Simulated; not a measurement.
# KIr: one candidate of a structure search, part 2 of 3

The task: take a trial cell of KIr to zero force and stress.

DFT PBE, scalar-relativistic, plane waves, PAW.

### Step 5. Relaxation on the finer mesh

The end of the coarse run is made exact in the group found at a tolerance of 0.06 Å and reduced to its primitive cell.

input.yaml

```yaml
crystal:
  lattice:
    - [0.0, 3.2168318555, 3.2168318555]
    - [3.2168318555, 0.0, 3.2168318555]
    - [3.2168318555, 3.2168318555, 0.0]
  atoms:
    - { symbol: K, position: [0.0, 0.0, 0.0] }
    - { symbol: Ir, position: [0.5, 0.5, 0.5], spin: 2.04 }
basis:
  ecutwfc: 420
kpoints:
  mp_grid: { grid: [16, 16, 16] }
hamiltonian:
  xc: pbe
scf:
  occupations: { method: gaussian, width: 0.1 }
output:
  forces: true
  stress: true
  eigenvalues: true
  populations: true
magnetization:
  spin_polarized: true
relax:
  adjacent_minimum: "off"
  f_tol: 0.01
  max_steps: 80
  cell: { stress_tol: 0.05 }
```

On the command line:

```console
> dft run input.yaml --threads 1 --pin off --max-ram 2048MiB --backend cpu --events-out ev --progress --plain --runs-dir out
```

What it wrote:

```text
Warning: RAYON_NUM_THREADS=1 ignored (pool sized by the plan → 1); use --threads N
Engine: dft, aarch64-unknown-linux-gnu
Pseudopotentials: kind: paw
Pseudopotential: K, paw, valence charge 9, recommended cutoff 420 eV (normal), K.paw
Pseudopotential: Ir, paw, valence charge 17, recommended cutoff 420 eV (normal), Ir.paw
Functional definition: PBE
  parameter kappa = 0.804
  parameter beta = 0.06672455060314922
  exchange = pbe_x(kappa = kappa, mu = beta*pi^2/3)
  correlation = pbe_c(beta = beta)
Crystal: 2 atoms, lattice volume = 66.576 Å³
Basis set: ecut = 420 eV, 1291 PW (Γ), exchange–correlation on 64×64×64 points (8 copies of the dense FFT grid, shifted against one another)
Bands: 19, of which v1, the nominal top of the filled ones, is band 13 counted from 1 (12 counted from 0)
Symmetry: 48 space group operations
Space group: Fm-3m (ITA 225), of the structure as read, at distance tolerance 4.1e-5 Å
Magnetic group: BNS 225.116 (UNI 1618), of the structure as read, at distance tolerance 4.1e-5 Å
k-points: 145 of 4096
Non-local potential: K, projectors of the file, l = 0: 3, l = 1: 2, l = 2: 2
Non-local potential: Ir, projectors of the file, l = 0: 3, l = 1: 2, l = 2: 2, l = 3: 1
PAW form: soft (Blöchl's): semilocal exchange-correlation on the pseudo side does not see the compensation charge
PAW one-centre angular grid: K, 110 points (default); XC on 64 Gauss nodes
PAW one-centre angular grid: Ir, 590 points (default); XC on 64 Gauss nodes
Initial density: superposition of atomic densities (chi_scale 0.1, normalization cell, long waves kept (reshape's long-wave potential 0.00 eV rms))
Starting moments: Σ|m| = 2.04 μB on 1 of 2 sites
Initial wavefunctions: pseudopotential atomic-orbital guess
Functional: x = pbe(κ = 0.804, μ = 0.2195149727645171), c = pbe(β = 0.06672455060314922)
SCF iter   1: F=—  HF=-13469.295718 eV  |F-HF|=—  |Δ(HF+E_count)|=         —  Δρ=2.31e-2 (↑2.14e-2 ↓2.31e-2)  dr2=2.10e0  dr2_m=1.46e-2  M=2.000 μB ∫|m|=2.101 μB  β_m=0.30  ethr=3.10e-3  ⟨swp⟩=5.7  Hψ=27383  notcnv=0
Mixer restart at iter 1: flushing history
preconditioner: auto → Kerker (q_TF=auto, 2.333 Å⁻¹)  [metal: Δε(μ)=0.002 eV  Ē_g=10.316 eV  σ=0.100 eV  W_gap=0.01  n_scr=14 (ndim 8)  ℏωp=18.2 eV  f_vac=0.000  D(μ)=5.80/eV (n_scr^D=64)]
spin=Collinear: Kerker preconditioning applied to the charge; magnetization (m = ρ↑ − ρ↓) channel mixes plain (no charge-response kernel on spin).
SCF iter   2: F=—  HF=-13468.830301 eV  |F-HF|=—  |Δ(HF+E_count)|=   4.65e-1  Δρ=1.59e-2 (↑1.25e-2 ↓1.59e-2)  dr2=8.64e-1  dr2_m=1.26e-2  M=2.000 μB ∫|m|=2.099 μB  β_m=0.53  ethr=3.10e-3  ⟨swp⟩=2.0  Hψ=9098  notcnv=0  defer=287
SCF iter   3: F=—  HF=-13468.649922 eV  |F-HF|=—  |Δ(HF+E_count)|=   1.80e-1  Δρ=9.12e-3 (↑4.30e-3 ↓9.12e-3)  dr2=1.03e-1  dr2_m=9.47e-3  M=2.000 μB ∫|m|=2.087 μB  β_m=0.77  ethr=3.10e-3  ⟨swp⟩=2.8  Hψ=9715  notcnv=0  defer=287
SCF iter   4: F=—  HF=-13468.727228 eV  |F-HF|=—  |Δ(HF+E_count)|=         —  Δρ=3.47e-3 (↑2.43e-3 ↓3.47e-3)  dr2=1.01e-2  dr2_m=2.33e-3  M=2.000 μB ∫|m|=2.062 μB  β_m=0.77  ethr=3.96e-4  ⟨swp⟩=2.3  Hψ=12587  notcnv=0  defer=290
Mixer restart at iter 4: flushing history
SCF iter   5: F=—  HF=-13468.728040 eV  |F-HF|=—  |Δ(HF+E_count)|=   8.12e-4  Δρ=2.28e-3 (↑8.06e-4 ↓2.28e-3)  dr2=4.06e-3  dr2_m=7.40e-4  M=2.000 μB ∫|m|=2.059 μB  β_m=0.88  ethr=3.88e-5  ⟨swp⟩=2.0  Hψ=8071  notcnv=0  defer=290
SCF iter   6: F=—  HF=-13468.729212 eV  |F-HF|=—  |Δ(HF+E_count)|=   1.17e-3  Δρ=6.34e-4 (↑3.65e-4 ↓6.34e-4)  dr2=7.23e-4  dr2_m=3.38e-5  M=2.000 μB ∫|m|=2.058 μB  β_m=0.94  ethr=1.56e-5  ⟨swp⟩=2.7  Hψ=8039  notcnv=0  defer=290
SCF iter   7: F=—  HF=-13468.729480 eV  |F-HF|=—  |Δ(HF+E_count)|=   2.68e-4  Δρ=2.34e-4 (↑1.42e-4 ↓2.34e-4)  dr2=5.66e-5  dr2_m=1.16e-5  M=2.000 μB ∫|m|=2.057 μB  β_m=0.97  ethr=2.78e-6  ⟨swp⟩=2.9  Hψ=9165  notcnv=0  defer=290
SCF iter   8: F=—  HF=-13468.729533 eV  |F-HF|=—  |Δ(HF+E_count)|=   5.38e-5  Δρ=5.68e-5 (↑3.39e-5 ↓5.68e-5)  dr2=8.11e-6  dr2_m=3.40e-7  M=2.000 μB ∫|m|=2.057 μB  β_m=0.99  ethr=2.18e-7  ⟨swp⟩=2.0  Hψ=7068  notcnv=0  defer=290
SCF iter   9: F=—  HF=-13468.729538 eV  |F-HF|=—  |Δ(HF+E_count)|=   5.09e-6  Δρ=5.10e-5 (↑6.37e-6 ↓5.10e-5)  dr2=5.75e-7  dr2_m=3.87e-7  M=2.000 μB ∫|m|=2.057 μB  β_m=0.99  ethr=3.12e-8  ⟨swp⟩=2.1  Hψ=7112  notcnv=0  defer=290
SCF iter  10: F=—  HF=-13468.729539 eV  |F-HF|=—  |Δ(HF+E_count)|=   8.65e-7  Δρ=1.01e-5 (↑2.84e-6 ↓1.01e-5)  dr2=6.55e-8  dr2_m=1.22e-8  M=2.000 μB ∫|m|=2.057 μB  β_m=1.00  ethr=2.21e-9  ⟨swp⟩=2.0  Hψ=9090  notcnv=0  defer=290
SCF iter  11: F=—  HF=-13468.729539 eV  |F-HF|=—  |Δ(HF+E_count)|=   8.05e-8  Δρ=2.39e-6 (↑5.30e-7 ↓2.39e-6)  dr2=1.74e-9  dr2_m=7.66e-10  M=2.000 μB ∫|m|=2.057 μB  β_m=1.00  ethr=2.52e-10  ⟨swp⟩=2.0  Hψ=9147  notcnv=0  defer=290
SCF iter  12: F=-13468.729539 eV  HF=-13468.729539 eV  |F-HF|=7.09e-11  |Δ(HF+E_count)|=  5.95e-10  Δρ=7.79e-7 (↑1.10e-7 ↓7.79e-7)  dr2=2.84e-10  dr2_m=9.43e-11  M=2.000 μB ∫|m|=2.057 μB  ethr=6.71e-12  ⟨swp⟩=6.7  Hψ=21272  notcnv=0
SCF 1 converged in 12 iterations: F = -13468.729539 eV  dr2 = 2.84e-10
relax step   1: F+E_penalty+E_count = -13468.72953943 eV  Δ(F+E_penalty+E_count) = +0.000e0 eV  max|allowed force component| = 1.917e-28 eV/Å  Δτ_max = 0.0000 Å  P = +2.075 GPa  Ω = 66.576 Å³  (12 SCF iters, dr2 threshold 1.00e-7 eV, accepted)
[... 21 lines left out ...]
relax step   2: F+E_penalty+E_count = -13468.77124509 eV  Δ(F+E_penalty+E_count) = -4.171e-2 eV  max|allowed force component| = 4.490e-29 eV/Å  Δτ_max = 0.0000 Å  P = +1.166 GPa  Ω = 70.773 Å³  energy of the carried Pulay correction = -4.527e-4 eV  (9 SCF iters, dr2 threshold 2.00e-7 eV, accepted)
[... 15 lines left out ...]
relax step   3: F+E_penalty+E_count = -13468.79403818 eV  Δ(F+E_penalty+E_count) = -2.279e-2 eV  max|allowed force component| = 3.632e-29 eV/Å  Δτ_max = 0.0000 Å  P = +0.098 GPa  Ω = 76.983 Å³  energy of the carried Pulay correction = -1.074e-3 eV  (8 SCF iters, dr2 threshold 2.00e-7 eV, accepted)
[... 13 lines left out ...]
relax step   4: F+E_penalty+E_count = -13468.79418275 eV  Δ(F+E_penalty+E_count) = -1.446e-4 eV  max|allowed force component| = 2.557e-29 eV/Å  Δτ_max = 0.0000 Å  P = +0.008 GPa  Ω = 77.607 Å³  energy of the carried Pulay correction = -1.134e-3 eV  (7 SCF iters, dr2 threshold 2.39e-8 eV, accepted)
[... 15 lines left out ...]
relax step   5: F+E_penalty+E_count = -13468.79526323 eV  Δ(F+E_penalty+E_count) = -1.080e-3 eV  max|allowed force component| = 1.926e-29 eV/Å  Δτ_max = 0.0000 Å  P = +0.025 GPa  Ω = 77.607 Å³  stress off target by 2.52e-2 GPa  SCF on the basis re-selected at this cell (its energy is not comparable with the rows above)  (9 SCF iters)
basis re-selected at this cell: Δ(F+E_penalty+E_count) = -1.080e-3 eV, ΔP = +0.018 GPa vs the last step (what re-selecting the basis moved, of the pressure what is left beyond the Pulay correction that the steps carried, after the strain that the cell walked since its last selection, with what the two solves' SCF thresholds leave and, on support functions, any second-order correction that the steps lacked; it is no measure of the basis error at this ecutwfc). The dense FFT grid was sized anew with the basis: this SCF ran on 36×36×36 points, the steps before it on 32×32×32, so part of this shift can come from that change (see relax.cell in the input reference). This SCF's stress stands 2.52e-2 GPa from its target on what of the cell is left free (relax.cell.stress_tol is 5.00e-2 GPa) and its largest allowed force component is 1.93e-29 eV/Å (relax.f_tol is 1.00e-2 eV/Å): within both
SCF converged after 9 iterations
Magnetization: 2.0000 μB (14.0000 up, 12.0000 down)
Absolute magnetization: 2.0800 μB (∫|ρ↑−ρ↓|, with the PAW one-centre terms)
Spin contamination: 0.0141 ħ² per cell (⟨S²⟩ above its minimum at these occupations)
Per-site moments (μB) at R_I (Å): [(-0.014804643132646105, 1.3965210972815467), (1.9208675055284858, 1.3965210972815467)]
Free energy (F): -13468.795263 eV
Harris-Foulkes:  -13468.795263 eV  (|F-HF|=9.28e-11)
Internal energy: -13468.777896 eV  (E = F + TS)
E sigma→0 (E₀):  -13468.786580 eV
Entropy (-TS):   -0.017367 eV (-8.684 meV/atom)
Fermi energy:    4.465522 eV
--- Per-component energies (eV) ---
  E_band       = -495.720322
  E_kinetic    = 873.079187
  E_local      = -3000.746922  (includes V_loc(G=0)·N_el)
  E_nonlocal   = 91.546453
  E_hartree    = 1130.798319
  E_xc         = -398.064452
  E_vxc        = -457.806047  (∫ρ·V_xc dr)
  E_paw        = -10006.981490  (= ΣΔE_a)
  E_vpaw       = -263.389688  (= ΣTr[D̂ρ^β])
  E_aug_tail   = 0.000060  (compensation charges beyond the density's cutoff)
  E_ewald      = -2158.409050
  E_smearing   = -0.017367  (= −TS)
  E_closure    = -0.000000  (closes the sum)
  Σ components = -13468.795263   (vs F -13468.795263, Δ=0.00e0)
--- Forces (eV/Å), atoms counted from 1 ---
  atom   1  K     -0.00000000     0.00000000     0.00000000
  atom   2  Ir     0.00000000    -0.00000000    -0.00000000
  max |Σ_I F_I| component: 3.72e-29 eV/Å
--- Stress (GPa, compression-positive) ---
        0.025236      -0.000000      -0.000000
       -0.000000       0.025236       0.000000
       -0.000000       0.000000       0.025236
  P = ⅓ Tr σ = 0.0252 GPa (0.252 kbar)
--- Band table (eV; the first three rows and the last of 290) ---
  k-point 0 ↑: bands = ["-86.5388", "-43.5535", "-43.5535", "-43.5535", "-24.8863", "-8.3836", "-8.3836", "-8.3836", "1.4169", "2.9038", "2.9038", "2.9038", "3.3359", "3.3359", "11.5038", "11.5038", "11.5038", "11.5891", "11.5891"]
  k-point 1 ↑: bands = ["-86.5388", "-43.5535", "-43.5535", "-43.5535", "-24.8861", "-8.3870", "-8.3843", "-8.3843", "1.4601", "2.9038", "2.9109", "2.9109", "3.3429", "3.3429", "10.7795", "11.1616", "11.1616", "11.7724", "11.7724"]
  k-point 2 ↑: bands = ["-86.5388", "-43.5536", "-43.5535", "-43.5535", "-24.8857", "-8.3967", "-8.3863", "-8.3863", "1.5874", "2.9055", "2.9312", "2.9312", "3.3633", "3.3633", "9.8489", "10.6979", "10.6979", "11.8714", "11.9042"]
  k-point 144 ↓: bands = ["-85.6771", "-42.4541", "-42.4541", "-42.4540", "-24.8914", "-8.4435", "-8.4435", "-8.4333", "3.9345", "4.1304", "4.2329", "4.3604", "4.3604", "4.8123", "7.6438", "7.6438", "8.3562", "12.3106", "12.3106"]
--- Relaxed structure (4 steps of the walk, 4 accepted, 1 SCFs on fresh bases) ---
  F+E_penalty+E_count = -13468.79526323 eV   max|allowed force component| = 1.926e-29 eV/Å   (the final SCF, on the basis selected at the relaxed cell)
  cell:  # Å, volume = 77.6070 Å³
    - [-8.56659423030571e-34, 3.385505690379507, 3.385505690379507]
    - [3.385505690379507, 1.1555446168029579e-33, 3.385505690379507]
    - [3.385505690379507, 3.385505690379507, 2.606699035256699e-34]
  atoms:
    - { symbol: K, position: [-2.2950318155187553e-34, 1.9956798395886816e-34, 2.39481580749826e-34] }
    - { symbol: Ir, position: [0.5, 0.5, 0.5] }
--- Löwdin populations: 2 sites ---
  site symbol       q [e]    m [muB]
     0      K      8.4753    -0.0355
     1     Ir     17.4087     2.0668
  spilling = 0.004462 (of n_electrons = 26.000000)
```

It took 95 s on 1 thread of Arm Neoverse V2, shared host; peak memory 0.6 GiB.

The steps of the relaxation:

```
step  energy from step 1 (eV/cell)  largest force component (eV/Å)  pressure (GPa)  volume (Å³)
   1                        0.0000                          0.0000            2.08        66.58
   2                       -0.0417                          0.0000            1.17        70.77
   3                       -0.0645                          0.0000            0.10        76.98
   4                       -0.0646                          0.0000            0.01        77.61
   5                       -0.0657                          0.0000            0.03        77.61
```

Step 1 is the start. Step 5 repeats the geometry before it on a plane-wave basis chosen anew for that cell, so its energy need not be comparable with the rows above.

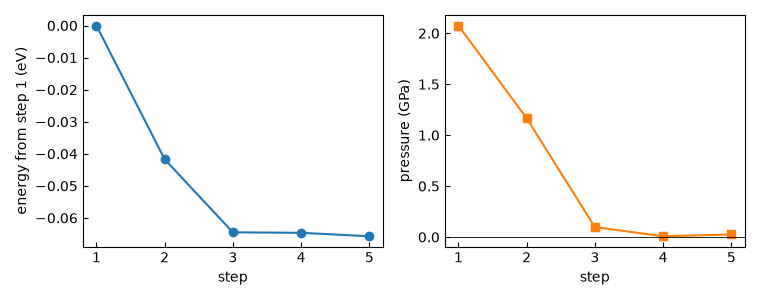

Energy and pressure along the relaxation.

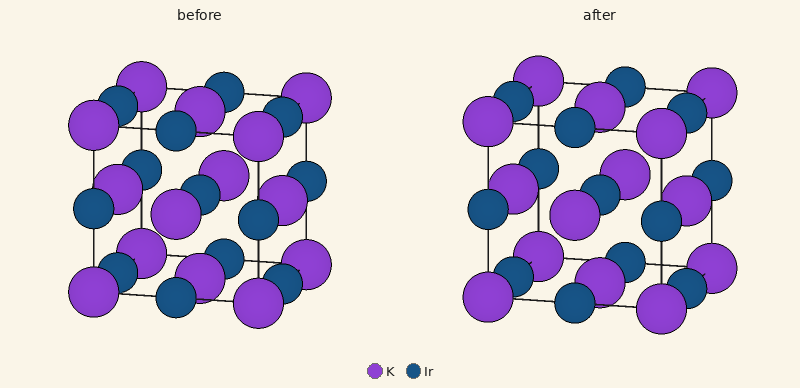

The structure before (left) and after (right) the relaxation, drawn at the same scale.

Lengths and angles in the start's conventional setting:

|  | before | after | change |
| --- | --- | --- | --- |
| a (Å) | 6.434 | 6.771 | +5.2 % |
| b (Å) | 6.434 | 6.771 | +5.2 % |
| c (Å) | 6.434 | 6.771 | +5.2 % |
| volume (Å³/atom) | 33.29 | 38.80 | +16.6 % |
| shortest distance (Å) | 3.217 | 3.386 | +5.2 % |
| space group (0.01 Å) | Fm-3m | Fm-3m | same |

The run keeps the 48 symmetry operations of the start, so it could not have lowered the symmetry.

Per atom:

```csv
atom,moment in the atom's sphere (μB),Löwdin electrons
K1,-0.01,8.48
Ir2,1.92,17.41
```

### Step 6. The same system, input altered

input.yaml

```yaml
crystal:
  lattice:
    - [0.0, 3.3855056904, 3.3855056904]
    - [3.3855056904, 0.0, 3.3855056904]
    - [3.3855056904, 3.3855056904, 0.0]
  atoms:
    - { symbol: K, position: [0.0, 0.0, 0.0] }
    - { symbol: Ir, position: [0.5, 0.5, 0.5], spin: 2.04 }
basis:
  ecutwfc: 420
kpoints:
  mp_grid: { grid: [16, 16, 16] }
hamiltonian:
  xc: pbe
scf:
  occupations: { method: gaussian, width: 1.0 }
  max_iter: 100
output:
  forces: true
  eigenvalues: true
  stress: true
magnetization:
  spin_polarized: true
```

On the command line:

```console
> dft run input.yaml --threads 1 --pin off --max-ram 2048MiB --backend cpu --events-out ev --progress --plain --runs-dir out
```

What it wrote (excerpt; [...] marks lines left out):

```text
Warning: RAYON_NUM_THREADS=1 ignored (pool sized by the plan → 1); use --threads N
band count auto-derived: 21 (N_el = 26.0; filled up to band 13; 19 by the electrons, moments and atoms)
[...]
[... 4 set-up lines as earlier in the session ...]
[...]
Crystal: 2 atoms, lattice volume = 77.607 Å³
[...]
Entropy (-TS):   -1.904002 eV (-952.001 meV/atom)
Fermi energy:    4.562699 eV
[...]
--- Forces (eV/Å), atoms counted from 1 ---
  atom   1  K     -0.00000000    -0.00000000     0.00000000
  atom   2  Ir     0.00000000     0.00000000     0.00000000
[...]
--- Stress (GPa, compression-positive) ---
        0.289123      -0.000000      -0.000000
        0.000000       0.289123      -0.000000
        0.000000      -0.000000       0.289123
  P = ⅓ Tr σ = 0.2891 GPa (2.891 kbar)
--- Band table (eV; the first three rows and the last of 290) ---
[... band rows left out ...]
[...]
```

Wall time 26 s (1 thread of Arm Neoverse V2, shared host); peak memory 0.6 GiB.

### Step 7. Can this result be trusted?

The run converged and reported no error. That alone doesn't make the input a sound one.

The suspect setting: scf.occupations.width is 1.0. A smearing of this width stands for electrons at many thousands of kelvin; it empties bonding states and fills antibonding ones.

To undo it: set scf.occupations.width to 0.1.

| run | ending | energy change | pressure (GPa) | gap (eV) | abs. moment (μB) | force (eV/Å) | cycles | time |
| --- | --- | --- | --- | --- | --- | --- | --- | --- |
| step 5 | converged | 0 | 0.0 | 0.00 | 2.08 | 0.00 | - | 95 s |
| altered | converged | -68.1 meV/atom (σ→0) | 0.3 | 0.00 | 0.91 | 0.00 | 12 | 26 s |

Changing the smearing moves the energy by -68.1 meV/atom (σ→0 values), and the absolute moment goes from 2.08 to 0.91 μB.

### Step 8. Second relaxation, mesh chosen anew

input.yaml

```yaml
crystal:
  lattice:
    - [0.0, 3.3855056904, 3.3855056904]
    - [3.3855056904, 0.0, 3.3855056904]
    - [3.3855056904, 3.3855056904, 0.0]
  atoms:
    - { symbol: K, position: [0.0, 0.0, 0.0] }
    - { symbol: Ir, position: [0.5, 0.5, 0.5], spin: 2.11 }
basis:
  ecutwfc: 420
kpoints:
  mp_grid: { grid: [14, 14, 14] }
hamiltonian:
  xc: pbe
scf:
  occupations: { method: gaussian, width: 0.1 }
output:
  forces: true
  stress: true
  eigenvalues: true
  populations: true
magnetization:
  spin_polarized: true
relax:
  adjacent_minimum: "off"
  f_tol: 0.01
  max_steps: 80
  cell: { stress_tol: 0.05 }
```

On the command line:

```console
> dft run input.yaml --threads 1 --pin off --max-ram 2048MiB --backend cpu --events-out ev --progress --plain --runs-dir out
```

What it wrote (excerpt; [...] marks lines left out):

```text
Warning: RAYON_NUM_THREADS=1 ignored (pool sized by the plan → 1); use --threads N
[...]
[... 4 set-up lines as earlier in the session ...]
[...]
Crystal: 2 atoms, lattice volume = 77.607 Å³
[...]
  cell:  # Å, volume = 77.6070 Å³
    - [0.0, 3.3855056904, 3.3855056904]
    - [3.3855056904, 0.0, 3.3855056904]
    - [3.3855056904, 3.3855056904, 0.0]
  atoms:
    - { symbol: K, position: [0.0, 0.0, 0.0] }
    - { symbol: Ir, position: [0.5, 0.5, 0.5] }
--- Löwdin populations: 2 sites ---
  site symbol       q [e]    m [muB]
     0      K      8.4752    -0.0355
     1     Ir     17.4087     2.0668
  spilling = 0.004463 (of n_electrons = 26.000000)
```

It took 35 s on 1 thread of Arm Neoverse V2, shared host; peak memory 0.54 GiB.

Relaxation path:

| step | energy from step 1 (eV/cell) | largest force component (eV/Å) | pressure (GPa) | volume (Å³) |
| --- | --- | --- | --- | --- |
| 1 | 0.0000 | 0.0000 | 0.02 | 77.61 |
| 2 | 0.0000 | 0.0000 | 0.02 | 77.61 |

Step 1 is the start. Step 2 repeats the geometry before it on a plane-wave basis chosen anew for that cell, so its energy need not be comparable with the rows above.

Lengths and angles in the start's conventional setting:

|  | before | after | change |
| --- | --- | --- | --- |
| a (Å) | 6.771 | 6.771 | 0.0 % |
| b (Å) | 6.771 | 6.771 | 0.0 % |
| c (Å) | 6.771 | 6.771 | 0.0 % |
| volume (Å³/atom) | 38.80 | 38.80 | 0.0 % |
| shortest distance (Å) | 3.386 | 3.386 | 0.0 % |
| space group (0.01 Å) | Fm-3m | Fm-3m | same |

The run keeps the 48 symmetry operations of the start, so it could not have lowered the symmetry.

Per atom:

```csv
atom,moment in the atom's sphere (μB),Löwdin electrons
K1,-0.01,8.48
Ir2,1.92,17.41
```

(Part 2 of 3 ends here.)
